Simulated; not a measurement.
## Molecular dynamics of AlSiH5ClOF (part 1 of 3)

AlSiH5ClOF, computed with RKS PBE/def2-SVP.

It belongs to a series of runs on one base structure; here: dynamics from the highest image of the converged band. Figures and captions count atoms from 1; the log counts them from 0 in places.

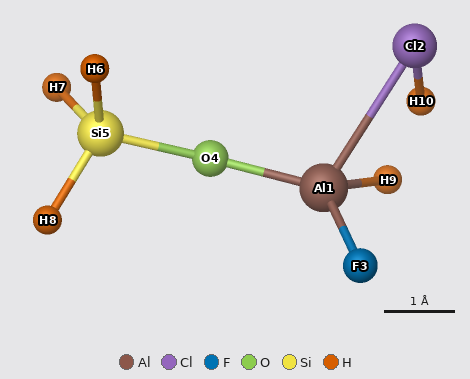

The structure as given in the input (ball-and-stick view, seen at a tilt; atoms are numbered from 1 in the order of the input). Sticks mark near contacts. Bond lengths as drawn: Al–Cl 2.48 Å, Al–F 1.68 Å, Al–H 1.64 Å, Al–O 1.70 Å, Cl–H 1.41 Å, H–Si 1.50 to 1.51 Å and O–Si 1.66 Å.

Results in brief:

- outcome: finished
- mean temperature over the second half: 719 K
- trajectory: 200 steps, 100 fs
- ensemble: nve
- temperature in the input: 100.0 K
- time step: 0.5 fs
- potential energy (last step): −31817.0504 eV
- mean-field energy (last step): −31817.0504 eV
- largest force (length of the vector) (last step): 2.145 eV/Å
- hardware: 2 threads of AMD EPYC (Zen 5), 24 GiB of memory available, shared host
- wall time: 2.4 min (CPU time 4.6 min)
- peak memory: 0.17 GiB

So short a trajectory is not equilibrated.

Input file:
```yaml
crystal:
  periodic: [false, false, false]
  atoms:
    - { symbol: Al, position_ang: [0.002596, 0.380963, -0.029467] }
    - { symbol: Cl, position_ang: [0.362619, 0.149395, 2.41195] }
    - { symbol: F, position_ang: [1.405113, -0.19611, -0.741574] }
    - { symbol: O, position_ang: [-1.527107, -0.249003, -0.418353] }
    - { symbol: Si, position_ang: [-2.76753, -1.284597, -0.817851] }
    - { symbol: H, position_ang: [-2.7003, -2.538158, 0.014776] }
    - { symbol: H, position_ang: [-4.08673, -0.606758, -0.56525] }
    - { symbol: H, position_ang: [-2.687711, -1.664749, -2.271878] }
    - { symbol: H, position_ang: [0.062589, 1.94979, 0.451676] }
    - { symbol: H, position_ang: [0.250063, 1.364024, 1.704071] }
basis:
  gaussian: { orbitals: def2-SVP }
hamiltonian:
  xc: pbe
md:
  timestep: 0.5
  n_steps: 200
  ensemble: nve
  temperature: 100.0
  initial_velocities: maxwell_boltzmann
  seed: 8282
```

Run as:
```bash
dft run input.yaml --threads 2 --pin off --max-ram 3072MiB --backend cpu --events-out ev --progress --plain --runs-dir out
```

Output:
```
Engine: dft, x86_64-unknown-linux-gnu
Functional definition: PBE
  parameter kappa = 0.804
  parameter beta = 0.06672455060314922
  exchange = pbe_x(kappa = kappa, mu = beta*pi^2/3)
  correlation = pbe_c(beta = beta)
1165 factors; their error is unknown
mean field evaluation 1: about -31808.2076 eV, gradient 6.9e1 eV
mean field evaluation 2: about -31755.1728 eV, gradient 1.7e2 eV
mean field evaluation 4: about -31816.1405 eV, gradient 1.7e1 eV
mean field evaluation 8: about -31816.6387 eV, gradient 1.6e-1 eV
mean field evaluation 16: about -31816.5638 eV, gradient 8.7e-5 eV
mean field -31816.56376852 eV, -1169.2371524518 hartree, gradient 2.3e-5 eV, S^2 0.000000; 0 other end points of the search recorded, 0 dependent functions left out
the calculation of the forces begins
reference -31816.56381334 eV, -1169.2371540986 hartree; 33, 33 occupied and 74, 74 virtual orbitals, 1165 factors
md step     0: t =     0.00 fs  T =   100.0 K  F+E_penalty+E_count = -31816.56376852 eV  E_kin = 0.103408 eV  conserved = -31816.46036053 eV  (27 SCF iters)
these checks for a lower state are left out or cut short: starts, cluster_reference, orbital_swaps, neighbouring_geometries, increment
1165 factors; their error is unknown
mean field -31816.56237264 eV, -1169.2371011541 hartree, gradient 2.3e-5 eV, S^2 0.000000; 0 other end points of the search recorded, 0 dependent functions left out
the calculation of the forces begins
reference -31816.56241748 eV, -1169.2371028020 hartree; 33, 33 occupied and 74, 74 virtual orbitals, 1165 factors
md step     1: t =     0.50 fs  T =    98.7 K  F+E_penalty+E_count = -31816.56237264 eV  E_kin = 0.102028 eV  conserved = -31816.46034493 eV  (30 SCF iters)
[... from here on the SCF iterations and repeated set-up lines of each step are left out, up to the last step ...]
md step     2: t =     1.00 fs  T =    94.6 K  F+E_penalty+E_count = -31816.55812230 eV  E_kin = 0.097813 eV  conserved = -31816.46030886 eV  (30 SCF iters)
md step     3: t =     1.50 fs  T =    88.3 K  F+E_penalty+E_count = -31816.55156809 eV  E_kin = 0.091309 eV  conserved = -31816.46025933 eV  (30 SCF iters)
md step     4: t =     2.00 fs  T =    80.5 K  F+E_penalty+E_count = -31816.54347755 eV  E_kin = 0.083274 eV  conserved = -31816.46020337 eV  (30 SCF iters)
md step     5: t =     2.50 fs  T =    72.1 K  F+E_penalty+E_count = -31816.53472572 eV  E_kin = 0.074578 eV  conserved = -31816.46014772 eV  (30 SCF iters)
md step     6: t =     3.00 fs  T =    63.9 K  F+E_penalty+E_count = -31816.52618462 eV  E_kin = 0.066086 eV  conserved = -31816.46009881 eV  (31 SCF iters)
md step     7: t =     3.50 fs  T =    56.6 K  F+E_penalty+E_count = -31816.51862348 eV  E_kin = 0.058562 eV  conserved = -31816.46006165 eV  (23 SCF iters)
md step     8: t =     4.00 fs  T =    50.9 K  F+E_penalty+E_count = -31816.51263046 eV  E_kin = 0.052591 eV  conserved = -31816.46003922 eV  (24 SCF iters)
md step     9: t =     4.50 fs  T =    46.9 K  F+E_penalty+E_count = -31816.50856202 eV  E_kin = 0.048529 eV  conserved = -31816.46003281 eV  (24 SCF iters)
md step    10: t =     5.00 fs  T =    44.9 K  F+E_penalty+E_count = -31816.50652104 eV  E_kin = 0.046479 eV  conserved = -31816.46004188 eV  (24 SCF iters)
md step    11: t =     5.50 fs  T =    44.8 K  F+E_penalty+E_count = -31816.50636439 eV  E_kin = 0.046300 eV  conserved = -31816.46006442 eV  (24 SCF iters)
md step    12: t =     6.00 fs  T =    46.1 K  F+E_penalty+E_count = -31816.50773706 eV  E_kin = 0.047640 eV  conserved = -31816.46009698 eV  (24 SCF iters)
md step    13: t =     6.50 fs  T =    48.3 K  F+E_penalty+E_count = -31816.51012854 eV  E_kin = 0.049994 eV  conserved = -31816.46013449 eV  (22 SCF iters)
md step    14: t =     7.00 fs  T =    51.0 K  F+E_penalty+E_count = -31816.51294844 eV  E_kin = 0.052776 eV  conserved = -31816.46017198 eV  (23 SCF iters)
md step    15: t =     7.50 fs  T =    53.6 K  F+E_penalty+E_count = -31816.51560981 eV  E_kin = 0.055406 eV  conserved = -31816.46020406 eV  (24 SCF iters)
md step    16: t =     8.00 fs  T =    55.5 K  F+E_penalty+E_count = -31816.51761457 eV  E_kin = 0.057389 eV  conserved = -31816.46022539 eV  (32 SCF iters)
md step    17: t =     8.50 fs  T =    56.5 K  F+E_penalty+E_count = -31816.51863174 eV  E_kin = 0.058398 eV  conserved = -31816.46023348 eV  (31 SCF iters)
md step    18: t =     9.00 fs  T =    56.4 K  F+E_penalty+E_count = -31816.51854854 eV  E_kin = 0.058322 eV  conserved = -31816.46022640 eV  (31 SCF iters)
md step    19: t =     9.50 fs  T =    55.4 K  F+E_penalty+E_count = -31816.51749242 eV  E_kin = 0.057287 eV  conserved = -31816.46020552 eV  (28 SCF iters)
md step    20: t =    10.00 fs  T =    53.8 K  F+E_penalty+E_count = -31816.51580774 eV  E_kin = 0.055633 eV  conserved = -31816.46017497 eV  (31 SCF iters)
md step    21: t =    10.50 fs  T =    52.1 K  F+E_penalty+E_count = -31816.51398884 eV  E_kin = 0.053848 eV  conserved = -31816.46014115 eV  (31 SCF iters)
md step    22: t =    11.00 fs  T =    50.7 K  F+E_penalty+E_count = -31816.51257793 eV  E_kin = 0.052467 eV  conserved = -31816.46011141 eV  (31 SCF iters)
md step    23: t =    11.50 fs  T =    50.2 K  F+E_penalty+E_count = -31816.51204843 eV  E_kin = 0.051956 eV  conserved = -31816.46009277 eV  (22 SCF iters)
md step    24: t =    12.00 fs  T =    50.9 K  F+E_penalty+E_count = -31816.51269975 eV  E_kin = 0.052610 eV  conserved = -31816.46008952 eV  (23 SCF iters)
md step    25: t =    12.50 fs  T =    52.7 K  F+E_penalty+E_count = -31816.51459180 eV  E_kin = 0.054490 eV  conserved = -31816.46010166 eV  (23 SCF iters)
md step    26: t =    13.00 fs  T =    55.5 K  F+E_penalty+E_count = -31816.51753827 eV  E_kin = 0.057412 eV  conserved = -31816.46012624 eV  (23 SCF iters)
md step    27: t =    13.50 fs  T =    59.0 K  F+E_penalty+E_count = -31816.52115605 eV  E_kin = 0.060999 eV  conserved = -31816.46015703 eV  (31 SCF iters)
md step    28: t =    14.00 fs  T =    62.6 K  F+E_penalty+E_count = -31816.52496008 eV  E_kin = 0.064773 eV  conserved = -31816.46018693 eV  (31 SCF iters)
md step    29: t =    14.50 fs  T =    66.0 K  F+E_penalty+E_count = -31816.52847488 eV  E_kin = 0.068265 eV  conserved = -31816.46020958 eV  (30 SCF iters)
md step    30: t =    15.00 fs  T =    68.8 K  F+E_penalty+E_count = -31816.53133560 eV  E_kin = 0.071115 eV  conserved = -31816.46022056 eV  (30 SCF iters)
md step    31: t =    15.50 fs  T =    70.7 K  F+E_penalty+E_count = -31816.53335701 eV  E_kin = 0.073139 eV  conserved = -31816.46021787 eV  (30 SCF iters)
md step    32: t =    16.00 fs  T =    71.9 K  F+E_penalty+E_count = -31816.53456316 eV  E_kin = 0.074359 eV  conserved = -31816.46020450 eV  (30 SCF iters)
md step    33: t =    16.50 fs  T =    72.5 K  F+E_penalty+E_count = -31816.53516646 eV  E_kin = 0.074985 eV  conserved = -31816.46018102 eV  (30 SCF iters)
md step    34: t =    17.00 fs  T =    72.9 K  F+E_penalty+E_count = -31816.53552948 eV  E_kin = 0.075377 eV  conserved = -31816.46015245 eV  (30 SCF iters)
md step    35: t =    17.50 fs  T =    73.5 K  F+E_penalty+E_count = -31816.53609547 eV  E_kin = 0.075972 eV  conserved = -31816.46012301 eV  (30 SCF iters)
md step    36: t =    18.00 fs  T =    74.7 K  F+E_penalty+E_count = -31816.53731957 eV  E_kin = 0.077222 eV  conserved = -31816.46009750 eV  (30 SCF iters)
md step    37: t =    18.50 fs  T =    76.9 K  F+E_penalty+E_count = -31816.53960002 eV  E_kin = 0.079522 eV  conserved = -31816.46007824 eV  (30 SCF iters)
md step    38: t =    19.00 fs  T =    80.4 K  F+E_penalty+E_count = -31816.54322780 eV  E_kin = 0.083160 eV  conserved = -31816.46006814 eV  (30 SCF iters)
md step    39: t =    19.50 fs  T =    85.4 K  F+E_penalty+E_count = -31816.54834764 eV  E_kin = 0.088280 eV  conserved = -31816.46006793 eV  (27 SCF iters)
md step    40: t =    20.00 fs  T =    91.7 K  F+E_penalty+E_count = -31816.55494309 eV  E_kin = 0.094866 eV  conserved = -31816.46007727 eV  (30 SCF iters)
md step    41: t =    20.50 fs  T =    99.4 K  F+E_penalty+E_count = -31816.56284110 eV  E_kin = 0.102747 eV  conserved = -31816.46009459 eV  (30 SCF iters)
md step    42: t =    21.00 fs  T =   107.9 K  F+E_penalty+E_count = -31816.57173775 eV  E_kin = 0.111620 eV  conserved = -31816.46011763 eV  (30 SCF iters)
md step    43: t =    21.50 fs  T =   117.1 K  F+E_penalty+E_count = -31816.58124035 eV  E_kin = 0.121098 eV  conserved = -31816.46014216 eV  (30 SCF iters)
md step    44: t =    22.00 fs  T =   126.5 K  F+E_penalty+E_count = -31816.59092794 eV  E_kin = 0.130763 eV  conserved = -31816.46016463 eV  (30 SCF iters)
md step    45: t =    22.50 fs  T =   135.6 K  F+E_penalty+E_count = -31816.60041696 eV  E_kin = 0.140236 eV  conserved = -31816.46018090 eV  (30 SCF iters)
md step    46: t =    23.00 fs  T =   144.3 K  F+E_penalty+E_count = -31816.60943040 eV  E_kin = 0.149243 eV  conserved = -31816.46018736 eV  (29 SCF iters)
md step    47: t =    23.50 fs  T =   152.5 K  F+E_penalty+E_count = -31816.61785682 eV  E_kin = 0.157675 eV  conserved = -31816.46018141 eV  (29 SCF iters)
md step    48: t =    24.00 fs  T =   160.2 K  F+E_penalty+E_count = -31816.62578954 eV  E_kin = 0.165625 eV  conserved = -31816.46016422 eV  (29 SCF iters)
md step    49: t =    24.50 fs  T =   167.7 K  F+E_penalty+E_count = -31816.63352404 eV  E_kin = 0.173385 eV  conserved = -31816.46013879 eV  (29 SCF iters)
md step    50: t =    25.00 fs  T =   175.4 K  F+E_penalty+E_count = -31816.64151071 eV  E_kin = 0.181399 eV  conserved = -31816.46011207 eV  (29 SCF iters)
md step    51: t =    25.50 fs  T =   183.9 K  F+E_penalty+E_count = -31816.65025295 eV  E_kin = 0.190159 eV  conserved = -31816.46009402 eV  (29 SCF iters)
md step    52: t =    26.00 fs  T =   193.5 K  F+E_penalty+E_count = -31816.66016573 eV  E_kin = 0.200071 eV  conserved = -31816.46009490 eV  (29 SCF iters)
md step    53: t =    26.50 fs  T =   204.3 K  F+E_penalty+E_count = -31816.67143376 eV  E_kin = 0.211314 eV  conserved = -31816.46012006 eV  (28 SCF iters)
md step    54: t =    27.00 fs  T =   216.4 K  F+E_penalty+E_count = -31816.68393957 eV  E_kin = 0.223774 eV  conserved = -31816.46016510 eV  (28 SCF iters)
md step    55: t =    27.50 fs  T =   229.3 K  F+E_penalty+E_count = -31816.69733992 eV  E_kin = 0.237129 eV  conserved = -31816.46021065 eV  (29 SCF iters)
md step    56: t =    28.00 fs  T =   242.8 K  F+E_penalty+E_count = -31816.71134984 eV  E_kin = 0.251124 eV  conserved = -31816.46022579 eV  (29 SCF iters)
md step    57: t =    28.50 fs  T =   257.2 K  F+E_penalty+E_count = -31816.72618134 eV  E_kin = 0.266000 eV  conserved = -31816.46018146 eV  (29 SCF iters)
md step    58: t =    29.00 fs  T =   273.5 K  F+E_penalty+E_count = -31816.74291237 eV  E_kin = 0.282835 eV  conserved = -31816.46007740 eV  (27 SCF iters)
md step    59: t =    29.50 fs  T =   293.4 K  F+E_penalty+E_count = -31816.76340439 eV  E_kin = 0.303441 eV  conserved = -31816.45996330 eV  (29 SCF iters)
md step    60: t =    30.00 fs  T =   318.7 K  F+E_penalty+E_count = -31816.78950542 eV  E_kin = 0.329582 eV  conserved = -31816.45992304 eV  (28 SCF iters)
md step    61: t =    30.50 fs  T =   349.9 K  F+E_penalty+E_count = -31816.82180249 eV  E_kin = 0.361784 eV  conserved = -31816.46001877 eV  (29 SCF iters)
md step    62: t =    31.00 fs  T =   385.4 K  F+E_penalty+E_count = -31816.85875901 eV  E_kin = 0.398528 eV  conserved = -31816.46023147 eV  (29 SCF iters)
md step    63: t =    31.50 fs  T =   422.2 K  F+E_penalty+E_count = -31816.89703558 eV  E_kin = 0.436567 eV  conserved = -31816.46046811 eV  (29 SCF iters)
md step    64: t =    32.00 fs  T =   456.7 K  F+E_penalty+E_count = -31816.93290928 eV  E_kin = 0.472289 eV  conserved = -31816.46062047 eV  (29 SCF iters)
md step    65: t =    32.50 fs  T =   486.7 K  F+E_penalty+E_count = -31816.96389891 eV  E_kin = 0.503265 eV  conserved = -31816.46063347 eV  (29 SCF iters)
md step    66: t =    33.00 fs  T =   511.7 K  F+E_penalty+E_count = -31816.98966145 eV  E_kin = 0.529146 eV  conserved = -31816.46051563 eV  (28 SCF iters)
md step    67: t =    33.50 fs  T =   533.4 K  F+E_penalty+E_count = -31817.01191468 eV  E_kin = 0.551597 eV  conserved = -31816.46031745 eV  (27 SCF iters)
md step    68: t =    34.00 fs  T =   554.7 K  F+E_penalty+E_count = -31817.03368415 eV  E_kin = 0.573582 eV  conserved = -31816.46010168 eV  (28 SCF iters)
md step    69: t =    34.50 fs  T =   578.7 K  F+E_penalty+E_count = -31817.05831767 eV  E_kin = 0.598390 eV  conserved = -31816.45992717 eV  (29 SCF iters)
md step    70: t =    35.00 fs  T =   608.0 K  F+E_penalty+E_count = -31817.08854926 eV  E_kin = 0.628708 eV  conserved = -31816.45984170 eV  (29 SCF iters)
md step    71: t =    35.50 fs  T =   643.9 K  F+E_penalty+E_count = -31817.12572338 eV  E_kin = 0.665840 eV  conserved = -31816.45988323 eV  (29 SCF iters)
md step    72: t =    36.00 fs  T =   685.8 K  F+E_penalty+E_count = -31817.16920591 eV  E_kin = 0.709132 eV  conserved = -31816.46007427 eV  (28 SCF iters)
md step    73: t =    36.50 fs  T =   730.8 K  F+E_penalty+E_count = -31817.21608708 eV  E_kin = 0.755683 eV  conserved = -31816.46040451 eV  (29 SCF iters)
md step    74: t =    37.00 fs  T =   774.3 K  F+E_penalty+E_count = -31817.26145412 eV  E_kin = 0.800656 eV  conserved = -31816.46079814 eV  (29 SCF iters)
md step    75: t =    37.50 fs  T =   810.9 K  F+E_penalty+E_count = -31817.29967758 eV  E_kin = 0.838584 eV  conserved = -31816.46109315 eV  (28 SCF iters)
md step    76: t =    38.00 fs  T =   837.3 K  F+E_penalty+E_count = -31817.32694213 eV  E_kin = 0.865860 eV  conserved = -31816.46108176 eV  (29 SCF iters)
md step    77: t =    38.50 fs  T =   854.4 K  F+E_penalty+E_count = -31817.34423587 eV  E_kin = 0.883562 eV  conserved = -31816.46067432 eV  (27 SCF iters)
md step    78: t =    39.00 fs  T =   868.6 K  F+E_penalty+E_count = -31817.35832446 eV  E_kin = 0.898227 eV  conserved = -31816.46009710 eV  (29 SCF iters)
md step    79: t =    39.50 fs  T =   888.0 K  F+E_penalty+E_count = -31817.37807795 eV  E_kin = 0.918249 eV  conserved = -31816.45982869 eV  (28 SCF iters)
md step    80: t =    40.00 fs  T =   916.1 K  F+E_penalty+E_count = -31817.40750511 eV  E_kin = 0.947370 eV  conserved = -31816.46013557 eV  (29 SCF iters)
md step    81: t =    40.50 fs  T =   948.9 K  F+E_penalty+E_count = -31817.44200421 eV  E_kin = 0.981247 eV  conserved = -31816.46075765 eV  (30 SCF iters)
md step    82: t =    41.00 fs  T =   977.6 K  F+E_penalty+E_count = -31817.47211811 eV  E_kin = 1.010918 eV  conserved = -31816.46119999 eV  (30 SCF iters)
md step    83: t =    41.50 fs  T =   995.7 K  F+E_penalty+E_count = -31817.49081118 eV  E_kin = 1.029604 eV  conserved = -31816.46120702 eV  (30 SCF iters)
md step    84: t =    42.00 fs  T =  1002.5 K  F+E_penalty+E_count = -31817.49752679 eV  E_kin = 1.036662 eV  conserved = -31816.46086446 eV  (29 SCF iters)
md step    85: t =    42.50 fs  T =  1002.6 K  F+E_penalty+E_count = -31817.49721175 eV  E_kin = 1.036806 eV  conserved = -31816.46040532 eV  (30 SCF iters)
md step    86: t =    43.00 fs  T =  1002.7 K  F+E_penalty+E_count = -31817.49686634 eV  E_kin = 1.036832 eV  conserved = -31816.46003465 eV  (30 SCF iters)
md step    87: t =    43.50 fs  T =  1008.0 K  F+E_penalty+E_count = -31817.50227868 eV  E_kin = 1.042403 eV  conserved = -31816.45987518 eV  (30 SCF iters)
md step    88: t =    44.00 fs  T =  1021.2 K  F+E_penalty+E_count = -31817.51596750 eV  E_kin = 1.055991 eV  conserved = -31816.45997664 eV  (29 SCF iters)
md step    89: t =    44.50 fs  T =  1040.5 K  F+E_penalty+E_count = -31817.53632755 eV  E_kin = 1.076000 eV  conserved = -31816.46032756 eV  (29 SCF iters)
md step    90: t =    45.00 fs  T =  1060.9 K  F+E_penalty+E_count = -31817.55785981 eV  E_kin = 1.097019 eV  conserved = -31816.46084056 eV  (28 SCF iters)
md step    91: t =    45.50 fs  T =  1074.8 K  F+E_penalty+E_count = -31817.57269985 eV  E_kin = 1.111379 eV  conserved = -31816.46132055 eV  (28 SCF iters)
md step    92: t =    46.00 fs  T =  1075.7 K  F+E_penalty+E_count = -31817.57380516 eV  E_kin = 1.112327 eV  conserved = -31816.46147843 eV  (29 SCF iters)
md step    93: t =    46.50 fs  T =  1062.1 K  F+E_penalty+E_count = -31817.55935165 eV  E_kin = 1.098258 eV  conserved = -31816.46109381 eV  (29 SCF iters)
md step    94: t =    47.00 fs  T =  1040.0 K  F+E_penalty+E_count = -31817.53571387 eV  E_kin = 1.075399 eV  conserved = -31816.46031522 eV  (29 SCF iters)
md step    95: t =    47.50 fs  T =  1020.3 K  F+E_penalty+E_count = -31817.51480640 eV  E_kin = 1.055068 eV  conserved = -31816.45973811 eV  (27 SCF iters)
md step    96: t =    48.00 fs  T =  1010.9 K  F+E_penalty+E_count = -31817.50522283 eV  E_kin = 1.045337 eV  conserved = -31816.45988619 eV  (27 SCF iters)
md step    97: t =    48.50 fs  T =  1009.8 K  F+E_penalty+E_count = -31817.50481970 eV  E_kin = 1.044233 eV  conserved = -31816.46058709 eV  (28 SCF iters)
md step    98: t =    49.00 fs  T =  1007.6 K  F+E_penalty+E_count = -31817.50315423 eV  E_kin = 1.041963 eV  conserved = -31816.46119080 eV  (29 SCF iters)
md step    99: t =    49.50 fs  T =   995.7 K  F+E_penalty+E_count = -31817.49086295 eV  E_kin = 1.029585 eV  conserved = -31816.46127792 eV  (29 SCF iters)
md step   100: t =    50.00 fs  T =   972.1 K  F+E_penalty+E_count = -31817.46614027 eV  E_kin = 1.005233 eV  conserved = -31816.46090757 eV  (29 SCF iters)
md step   101: t =    50.50 fs  T =   941.8 K  F+E_penalty+E_count = -31817.43430477 eV  E_kin = 0.973935 eV  conserved = -31816.46036935 eV  (30 SCF iters)
md step   102: t =    51.00 fs  T =   912.6 K  F+E_penalty+E_count = -31817.40357457 eV  E_kin = 0.943650 eV  conserved = -31816.45992441 eV  (30 SCF iters)
md step   103: t =    51.50 fs  T =   890.8 K  F+E_penalty+E_count = -31817.38092493 eV  E_kin = 0.921202 eV  conserved = -31816.45972282 eV  (29 SCF iters)
```
